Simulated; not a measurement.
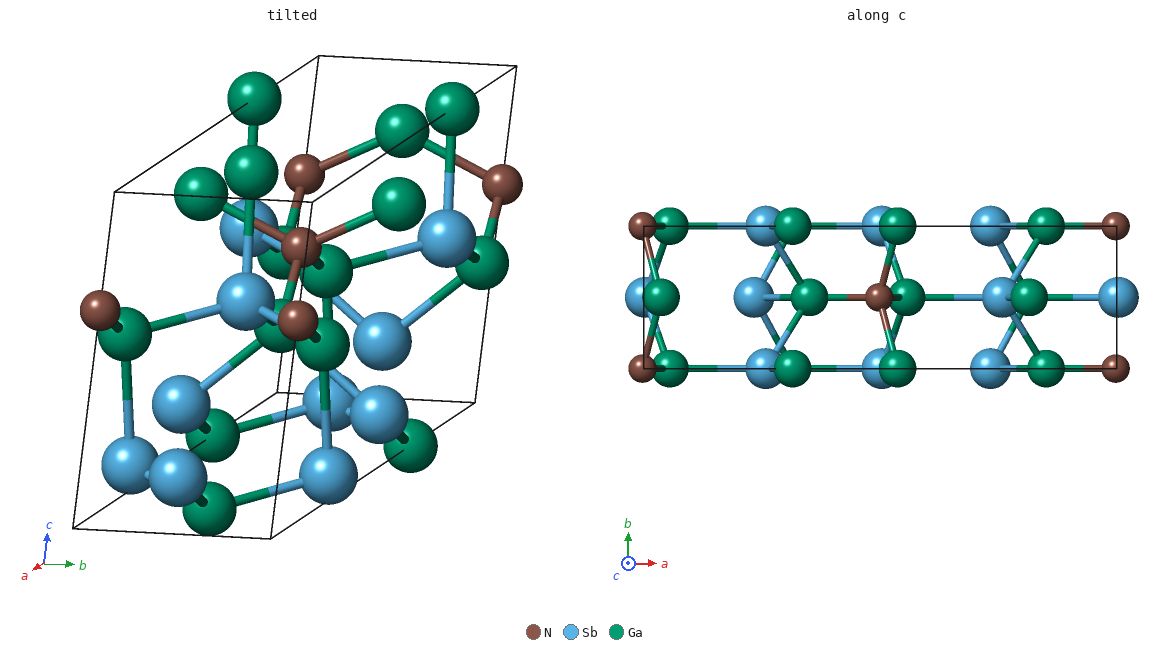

The crystal in a ball-and-stick representation, seen slightly off an axis and along the c axis. Atoms at the boundary of the conventional unit cell (the box) are drawn once for each face, edge or corner they touch.

Ga$_{4}$Sb$_{3}$N, space group Cm (No. 8), a = 15.041 Å, b = 4.061 Å, c = 6.934 Å, α = 90.00°, β = 116.29°, γ = 90.00°. Provenance: a structure type filled with these elements by a generator (whether the compound takes this form wasn't checked). Earlier steps of the study may have refined or changed the cell and positions. The program was used for an electronic-structure calculation on it.

This one geometry was computed with an electronic-structure code (DFT, plane waves, PAW) at three levels of theory: r2SCAN, PBE and PBE with spin-orbit coupling. It was relaxed beforehand with r2SCAN.

Which level gives the highest pressure at this volume, and what does that say about its equilibrium volume?

Highest: PBE (2.3 GPa) and PBE with spin-orbit coupling (2.3 GPa), which points to the largest equilibrium volume. Lowest, with the smallest volume: r2SCAN (0.0 GPa). Levels within 0.5 GPa of each other can't be told apart.

How does the band gap change with the level of theory?

All levels give a metal.

Collect the results in a table.

| level | cutoff (eV) | k-mesh of the run's cell | gap (eV) | pressure (GPa) |
| --- | --- | --- | --- | --- |
| r2SCAN | 500 | 6×6×4 | metal | 0.0 |
| PBE | 420 | 6×6×4 | metal | 2.3 |
| PBE with spin-orbit coupling | 420 | 6×6×4 | metal | 2.3 |

Gaps are taken on the k-mesh, the band path or extra points of each run.

Cost: 3 timed runs behind this (inputs of 8 atoms) needed 32 s to 3.1 min of wall time each, on 4 threads of Arm Neoverse V1. Of these: PBE band structure, 32 s; r2SCAN single point, 41 s. Launch command: `dft run input.yaml --threads 4 --pin off --max-ram 6451MiB --backend cpu --events-out ev --progress --plain --runs-dir out`. Each time covers all that its run computed. The hosts were shared, so the times are rough. The program was a development build.
